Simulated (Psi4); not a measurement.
## CF$_{2}$O (charge −1): single-point calculation

The run: single-point calculation of CF$_{2}$O, charge −1, multiplicity 2. Method and program: MP2/aug-cc-pVDZ, UHF (Psi4 1.11).

The geometry is that of the parent species in another charge or spin state. The geometry comes from this level: PBE0-D4/def2-TZVP.

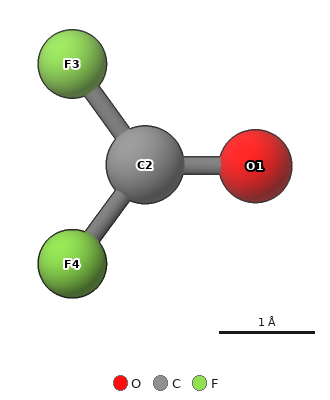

Figure 1. The input geometry (ball-and-stick view, seen on its broad side; atoms are numbered from 1 in the order of the input). Bond lengths as drawn: C–F 1.31 Å and C–O 1.17 Å.

## The input (cf2o.py)
```python
import psi4

psi4.set_memory(2200000000)
psi4.set_num_threads(1)
psi4.set_output_file('cf2o.out', False)

molecule = psi4.geometry("""
-1 2
O     -2.34828707    -0.29744289     0.29084775
C     -0.17353355    -0.02197751     0.02148619
F      1.59774454    -1.56217990     0.80250999
F      0.92405718     1.88160030    -1.11486282
units au
symmetry c1
""")

psi4.set_options({
    'basis': 'aug-cc-pVDZ',
    'reference': 'uhf',
    'puream': True,
    'e_convergence': 1e-09,
    'd_convergence': 1e-08,
    'scf_type': 'pk',
    'num_frozen_docc': 4,
    'mp2_type': 'conv',
    'maxiter': 100,
})

E = psi4.energy('mp2', molecule=molecule)
print(f'mp2 energy: {E:.10f} Eh')
```

Machine: 1 thread of Intel Xeon @ 2.50GHz (Skylake/Cascade Lake), 96 GiB of memory available, shared host.

Command:
```bash
python cf2o.py
```

## The program's output
```
Psi4 1.11 release

   => Loading Basis Set <=

    Name: AUG-CC-PVDZ
    Role: ORBITAL
    Keyword: BASIS

         ---------------------------------------------------------
                                   SCF
                              UHF Reference
                        1 Threads,   2098 MiB Core
         ---------------------------------------------------------

  ==> Geometry <==

    Molecular point group: c1
    Full point group: C1

    Geometry (in Bohr), charge = -1, multiplicity = 2:

       Center              X                  Y                   Z               Mass
    ------------   -----------------  -----------------  -----------------  -----------------
         O           -2.473562663177    -0.313311150031     0.306369178600    15.994914619570
         C           -0.298809143177    -0.037845770031     0.037007618600    12.000000000000
         F            1.472468946823    -1.578048160031     0.818031418600    18.998403162730
         F            0.798781586823     1.865732039969    -1.099341391400    18.998403162730

  Running in c1 symmetry.

  Rotational constants: A =      0.39634  B =      0.39454  C =      0.19772 [cm^-1]
  Rotational constants: A =  11881.87361  B =  11828.01928  C =   5927.44264 [MHz]
  Nuclear repulsion =  120.136422958684221

  Charge       = -1
  Multiplicity = 2
  Electrons    = 33
  Nalpha       = 17
  Nbeta        = 16

  ==> Algorithm <==

  SCF Algorithm Type is PK.
  DIIS enabled.
  MOM disabled.
  Fractional occupation disabled.
  Guess Type is SAD.
  Energy threshold   = 1.00e-09
  Density threshold  = 1.00e-08
  Integral threshold = 1.00e-12

  ==> Primary Basis <==

  Basis Set: AUG-CC-PVDZ
    Blend: AUG-CC-PVDZ
    Number of shells: 36
    Number of basis functions: 92
    Number of Cartesian functions: 100
    Spherical Harmonics?: true
    Max angular momentum: 2

  ==> Integral Setup <==

  Using in-core PK algorithm.
   Calculation information:
      Number of atoms:                   4
      Number of AO shells:              36
      Number of primitives:            100
      Number of atomic orbitals:       100
      Number of basis functions:        92

      Integral cutoff                 1.00e-12
      Number of threads:                 1

  Performing in-core PK
  Using 18305562 doubles for integral storage.
  We computed 221880 shell quartets total.
  Whereas there are 222111 unique shell quartets.

  ==> DiskJK: Disk-Based J/K Matrices <==

    J tasked:                  Yes
    K tasked:                  Yes
    wK tasked:                  No
    Memory [MiB]:             1573
    Schwarz Cutoff:          1E-12

  Minimum eigenvalue in the overlap matrix is 1.5647840757E-03.
  Reciprocal condition number of the overlap matrix is 2.4580395321E-04.
    Using symmetric orthogonalization.

  ==> Pre-Iterations <==

  SCF Guess: Superposition of Atomic Densities via on-the-fly atomic UHF (no occupation information).

   -------------------------
    Irrep   Nso     Nmo
   -------------------------
     A         92      92
   -------------------------
    Total      92      92
   -------------------------

  ==> Iterations <==

                        Total Energy        Delta E     RMS |[F,P]|

   @UHF iter SAD:  -311.00170637376760   -3.11002e+02   0.00000e+00
   @UHF iter   1:  -311.41952797677209   -4.17822e-01   6.30297e-03 ADIIS/DIIS
   @UHF iter   2:  -311.50137311581199   -8.18451e-02   4.10353e-03 ADIIS/DIIS
   @UHF iter   3:  -311.54925054886502   -4.78774e-02   4.58363e-04 ADIIS/DIIS
   @UHF iter   4:  -311.55040849980332   -1.15795e-03   2.17502e-04 ADIIS/DIIS
   @UHF iter   5:  -311.55068032035342   -2.71821e-04   7.31547e-05 DIIS
   @UHF iter   6:  -311.55078327953862   -1.02959e-04   3.73368e-05 DIIS
   @UHF iter   7:  -311.55085162414440   -6.83446e-05   2.79093e-05 DIIS
   @UHF iter   8:  -311.55089935652518   -4.77324e-05   2.05786e-05 DIIS
   @UHF iter   9:  -311.55096014568551   -6.07892e-05   1.48256e-05 DIIS
   @UHF iter  10:  -311.55100341278893   -4.32671e-05   7.83248e-06 DIIS
   @UHF iter  11:  -311.55101127884126   -7.86605e-06   3.97062e-06 DIIS
   @UHF iter  12:  -311.55101266301313   -1.38417e-06   1.68954e-06 DIIS
   @UHF iter  13:  -311.55101270626398   -4.32509e-08   9.75503e-07 DIIS
   @UHF iter  14:  -311.55101271969357   -1.34296e-08   2.67512e-07 DIIS
   @UHF iter  15:  -311.55101272211624   -2.42267e-09   6.28026e-08 DIIS
   @UHF iter  16:  -311.55101272216382   -4.75779e-11   3.54369e-08 DIIS
   @UHF iter  17:  -311.55101272218610   -2.22826e-11   1.15429e-08 DIIS
   @UHF iter  18:  -311.55101272219116   -5.05906e-12   4.28959e-09 DIIS
  Energy and wave function converged.

  ==> Post-Iterations <==

   @Spin Contamination Metric:   1.483847296E-02
   @S^2 Expected:                7.500000000E-01
   @S^2 Observed:                7.648384730E-01
   @S   Expected:                5.000000000E-01
   @S   Observed:                5.000000000E-01

    Orbital Energies [Eh]
    ---------------------

    Alpha Occupied:

       1A    -26.091717     2A    -26.091694     3A    -20.263187
       4A    -11.103985     5A     -1.460044     6A     -1.386560
       7A     -1.139723     8A     -0.665165     9A     -0.555455
      10A     -0.549746    11A     -0.500902    12A     -0.456835
      13A     -0.405795    14A     -0.380961    15A     -0.326001
      16A     -0.222842    17A      0.047396

    Alpha Virtual:

      18A      0.229930    19A      0.238819    20A      0.239304
      21A      0.243227    22A      0.395689    23A      0.398695
      24A      0.420697    25A      0.442371    26A      0.443946
      27A      0.482053    28A      0.488504    29A      0.512041
      30A      0.514078    31A      0.520077    32A      0.588778
      33A      0.616747    34A      0.675419    35A      0.809006
      36A      0.844141    37A      0.851223    38A      0.863564
      39A      0.960810    40A      0.983240    41A      0.999887
      42A      1.122961    43A      1.160163    44A      1.220461
      45A      1.248027    46A      1.431129    47A      1.434868
      48A      1.434919    49A      1.509151    50A      1.605150
      51A      1.632232    52A      1.646318    53A      1.671321
      54A      1.734774    55A      1.747218    56A      1.770911
      57A      1.831357    58A      1.860991    59A      1.922336
      60A      1.947472    61A      1.950122    62A      2.003357
      63A      2.101432    64A      2.170504    65A      2.175552
      66A      2.326530    67A      2.345208    68A      2.547683
      69A      2.551338    70A      2.562596    71A      2.645216
      72A      2.775122    73A      2.880050    74A      2.985540
      75A      3.547333    76A      3.710311    77A      3.938941
      78A      3.954364    79A      4.013792    80A      4.040102
      81A      4.207429    82A      4.447989    83A      5.144293
      84A      5.149060    85A      5.171743    86A      5.184355
      87A      5.201120    88A      5.241061    89A      5.244722
      90A      5.281270    91A      5.387056    92A      5.455825

    Beta Occupied:

       1A    -26.089409     2A    -26.089383     3A    -20.251592
       4A    -11.077660     5A     -1.447442     6A     -1.381408
       7A     -1.111534     8A     -0.637368     9A     -0.554110
      10A     -0.491135    11A     -0.488735    12A     -0.421482
      13A     -0.407348    14A     -0.365668    15A     -0.214271
      16A     -0.211187

    Beta Virtual:

      17A      0.232020    18A      0.238943    19A      0.240097
      20A      0.243703    21A      0.396174    22A      0.399313
      23A      0.418922    24A      0.444235    25A      0.445098
      26A      0.482354    27A      0.491468    28A      0.513857
      29A      0.520042    30A      0.532608    31A      0.563766
      32A      0.593399    33A      0.617690    34A      0.713085
      35A      0.814962    36A      0.858964    37A      0.881286
      38A      0.882861    39A      0.964495    40A      0.986188
      41A      1.080822    42A      1.131798    43A      1.175231
      44A      1.224043    45A      1.257366    46A      1.439052
      47A      1.441865    48A      1.462197    49A      1.514325
      50A      1.611080    51A      1.650517    52A      1.653415
      53A      1.675117    54A      1.741003    55A      1.747805
      56A      1.798974    57A      1.832111    58A      1.873931
      59A      1.921388    60A      1.951350    61A      1.981979
      62A      2.048406    63A      2.138213    64A      2.181040
      65A      2.188015    66A      2.348881    67A      2.355474
      68A      2.561798    69A      2.571834    70A      2.594718
      71A      2.651293    72A      2.792934    73A      2.886141
      74A      2.993610    75A      3.554794    76A      3.714217
      77A      3.949024    78A      3.980574    79A      4.033167
      80A      4.067800    81A      4.211009    82A      4.462756
      83A      5.151703    84A      5.155075    85A      5.178742
      86A      5.188613    87A      5.206295    88A      5.243299
      89A      5.245849    90A      5.282382    91A      5.384914
      92A      5.458719

    Final Occupation by Irrep:
              A
    DOCC [    16 ]
    SOCC [     1 ]
    NA   [    17 ]
    NB   [    16 ]

  @UHF Final Energy:  -311.55101272219116

   => Energetics <=

    Nuclear Repulsion Energy =            120.1364229586842214
    One-Electron Energy =                -680.5819296332715567
    Two-Electron Energy =                 248.8944939523962034
    Total Energy =                       -311.5510127221911603

  UHF NO Occupations:
  HONO-2 :   15  A 1.9973421
  HONO-1 :   16  A 1.9965244
  HONO-0 :   17  A 1.0000000
  LUNO+0 :   18  A 0.0034756
  LUNO+1 :   19  A 0.0026579
  LUNO+2 :   20  A 0.0004261
  LUNO+3 :   21  A 0.0002813

Computation Completed

Properties will be evaluated at   0.000000,   0.000000,   0.000000 [a0]

Properties computed using the SCF density matrix

 Multipole Moments:

 ------------------------------------------------------------------------------------
     Multipole            Electronic (a.u.)      Nuclear  (a.u.)        Total (a.u.)
 ------------------------------------------------------------------------------------

 L = 1.  Multiply by 2.5417464519 to convert [e a0] to [Debye]
 Dipole X            :          2.3009754           -1.1401014            1.1608740
 Dipole Y            :          0.2914673           -0.1444089            0.1470584
 Dipole Z            :         -0.2849798            0.1412094           -0.1437704
 Magnitude           :                                                    1.1789507

 ------------------------------------------------------------------------------------

	total time  =          5 seconds =       0.08 minutes
 MINTS: Wrapper to libmints.

   Calculation information:
      Number of threads:                 1
      Number of atoms:                   4
      Number of AO shells:              36
      Number of SO shells:              36
      Number of primitives:            100
      Number of atomic orbitals:       100
      Number of basis functions:        92

      Number of irreps:                  1
      Integral cutoff                 1.00e-12
      Number of functions per irrep: [  92 ]

 OEINTS: Overlap, kinetic, potential, dipole, and quadrupole integrals
         stored in file 35.

      Computing two-electron integrals...done
      Computed 9016916 non-zero two-electron integrals.
        Stored in file 33.

  Module OCC Options:
  ----------------------------------------------------------------------------
  ACTIVE                        => (empty)
  BASIS_RELATIVISTIC            => (empty)
  BENCH                         => (empty)
  CACHELEVEL                    => (empty)
  CCL_ENERGY                    => (empty)
  CC_MAXITER                    => (empty)
  CC_TYPE                       => (empty)
  CEPA_OS_SCALE                 => (empty)
  CEPA_SOS_SCALE                => (empty)
  CEPA_SS_SCALE                 => (empty)
  CEPA_TYPE                     => (empty)
  CI_TYPE                       => (empty)
  CUBEPROP_BASIS_FUNCTIONS      => (empty)
  CUBEPROP_FILEPATH             => (empty)
  CUBEPROP_ISOCONTOUR_THRESHOLD => (empty)
  CUBEPROP_ORBITALS             => (empty)
  CUBEPROP_TASKS                => (empty)
  CUBIC_BASIS_TOLERANCE         => (empty)
  CUBIC_BLOCK_MAX_POINTS        => (empty)
  CUBIC_GRID_OVERAGE            => (empty)
  CUBIC_GRID_SPACING            => (empty)
  CUTOFF                        => (empty)
  DDX                           => (empty)
  DEBUG                         => (empty)
  DERTYPE                       => (empty)
  DF_BASIS_CC                   => (empty)
  DIE_IF_NOT_CONVERGED          => (empty)
  DIIS_MAX_VECS                 => (empty)
  DIIS_MIN_VECS                 => (empty)
  DKH_ORDER                     => (empty)
  DOCC                          => (empty)
  DO_DIIS                       => (empty)
  DO_LEVEL_SHIFT                => (empty)
  DO_SCS                        => (empty)
  DO_SOS                        => (empty)
  E3_SCALE                      => (empty)
  EA_POLES                      => (empty)
  EKT_EA                        => (empty)
  EKT_IP                        => (empty)
  EP_EA_POLES                   => (empty)
  EP_IP_POLES                   => (empty)
  EP_MAXITER                    => (empty)
  EXTERNAL_POTENTIAL_SYMMETRY   => (empty)
  E_CONVERGENCE                 => 1e-09           !
  FREEZE_CORE                   => (empty)
  FREEZE_CORE_POLICY            => (empty)
  FROZEN_DOCC                   => (empty)
  FROZEN_UOCC                   => (empty)
  INTEGRAL_PACKAGE              => (empty)
  IP_POLES                      => (empty)
  LEVEL_SHIFT                   => (empty)
  LITERAL_CFOUR                 => (empty)
  LS_THC_BASIS_TOLERANCE        => (empty)
  LS_THC_DF                     => (empty)
  LS_THC_PRUNING_SCHEME         => (empty)
  LS_THC_RADIAL_POINTS          => (empty)
  LS_THC_SPHERICAL_POINTS       => (empty)
  LS_THC_S_EPSILON              => (empty)
  LS_THC_WEIGHTS_TOLERANCE      => (empty)
  MAT_NUM_COLUMN_PRINT          => (empty)
  MAX_MOGRAD_CONVERGENCE        => (empty)
  MAX_RADIAL_MOMENT             => (empty)
  MBIS_D_CONVERGENCE            => (empty)
  MBIS_MAXITER                  => (empty)
  MBIS_PRUNING_SCHEME           => (empty)
  MBIS_RADIAL_POINTS            => (empty)
  MBIS_SPHERICAL_POINTS         => (empty)
  MOGRAD_DAMPING                => (empty)
  MOLDEN_WITH_VIRTUAL           => (empty)
  MO_MAXITER                    => (empty)
  MO_READ                       => (empty)
  MO_STEP_MAX                   => (empty)
  MO_WRITE                      => (empty)
  MP2_OS_SCALE                  => (empty)
  MP2_SOS_SCALE                 => (empty)
  MP2_SOS_SCALE2                => (empty)
  MP2_SS_SCALE                  => (empty)
  MP2_TYPE                      => CONV            !
  MP_TYPE                       => (empty)
  NAT_ORBS                      => (empty)
  NUM_FROZEN_DOCC               => 4               !
  NUM_FROZEN_UOCC               => (empty)
  NUM_GPUS                      => (empty)
  OCC_ORBS_PRINT                => (empty)
  OEPROP                        => (empty)
  OPT_METHOD                    => (empty)
  ORBITAL_OPTIMIZER_PACKAGE     => (empty)
  ORB_OPT                       => FALSE           !
  ORB_RESP_SOLVER               => (empty)
  ORTH_TYPE                     => (empty)
  OS_SCALE                      => (empty)
  PARENT_SYMMETRY               => (empty)
  PCG_BETA_TYPE                 => (empty)
  PCG_CONVERGENCE               => (empty)
  PCG_MAXITER                   => (empty)
  PCM                           => (empty)
  PE                            => (empty)
  PRINT                         => (empty)
  PRINT_NOONS                   => (empty)
  PROPERTIES                    => (empty)
  PROPERTIES_ORIGIN             => (empty)
  PUREAM                        => TRUE            !
  QC_MODULE                     => (empty)
  RAS1                          => (empty)
  RAS2                          => (empty)
  RAS3                          => (empty)
  RAS4                          => (empty)
  RELATIVISTIC                  => (empty)
  RELAXED                       => (empty)
  REMP_A                        => (empty)
  RESTRICTED_DOCC               => (empty)
  RESTRICTED_UOCC               => (empty)
  RMS_MOGRAD_CONVERGENCE        => (empty)
  R_CONVERGENCE                 => (empty)
  SCF_TYPE                      => PK              !
  SCREENING                     => (empty)
  SCS_TYPE                      => (empty)
  SOCC                          => (empty)
  SOS_TYPE                      => (empty)
  SPIN_SCALE_TYPE               => NONE            !
  SS_SCALE                      => (empty)
  SYMMETRIZE                    => (empty)
  TPDM_ABCD_TYPE                => (empty)
  WFN                           => (empty)
  WFN_TYPE                      => OMP2            !
  WRITER_FILE_LABEL             => (empty)
  ZORA_BASIS_TOLERANCE          => (empty)
  ZORA_NR_DEBUG                 => (empty)
  ZORA_PRUNING_SCHEME           => (empty)
  ZORA_RADIAL_POINTS            => (empty)
  ZORA_SPHERICAL_POINTS         => (empty)

 ==============================================================================
 ==============================================================================
 ==============================================================================

                             MP2

 ==============================================================================
 ==============================================================================
 ==============================================================================

	MO spaces per irreps...

	IRREP   FC   AOCC  BOCC  AVIR    BVIR  FV
	==========================================
	   A     4    13    12    75     76     0
	==========================================

	Computing MP2 energy using SCF MOs (Canonical MP2)...
	==============================================================================
	Nuclear Repulsion Energy (a.u.)    :   120.13642295868422
	SCF Energy (a.u.)                  :  -311.55101272219116
	REF Energy (a.u.)                  :  -311.55101272219116
	Alpha-Alpha Contribution (a.u.)    :    -0.10438982281295
	Alpha-Beta Contribution (a.u.)     :    -0.51698902495226
	Beta-Beta Contribution (a.u.)      :    -0.09945121559257
	Scaled_SS Correlation Energy (a.u.):    -0.06794701280184
	Scaled_OS Correlation Energy (a.u.):    -0.62038682994272
	SCS-MP2 Total Energy (a.u.)        :  -312.23934656493577
	SOS-MP2 Total Energy (a.u.)        :  -312.17139955213389
	SCSN-MP2 Total Energy (a.u.)       :  -311.90977294978484
	SCS-MP2-VDW Total Energy (a.u.)    :  -312.31467919333284
	SOS-PI-MP2 Total Energy (a.u.)     :  -312.27479735712433
	MP2 Correlation Energy (a.u.)      :    -0.72083006335779
	MP2 Total Energy (a.u.)            :  -312.27184278554893
	==============================================================================

	total time  =          3 seconds =       0.05 minutes
```

## Standard output
```
mp2 energy: -312.2718427855 Eh
```

## Summary

```json
{"quantity": "outcome", "value": "converged"}
{"quantity": "total energy", "value": "−312.271843 hartree"}
{"quantity": "SCF energy", "value": "−311.551013 hartree"}
{"quantity": "MP2 energy", "value": "−312.271843 hartree"}
{"quantity": "correlation energy", "value": "−0.720830 hartree"}
{"quantity": "basis functions", "value": "92"}
{"quantity": "⟨S²⟩", "value": "0.765"}
{"quantity": "wall time", "value": "11 s"}
{"quantity": "peak memory", "value": "0.5 GiB"}
```

## Remarks

The record of the run, not the program, notes: unbound anion.
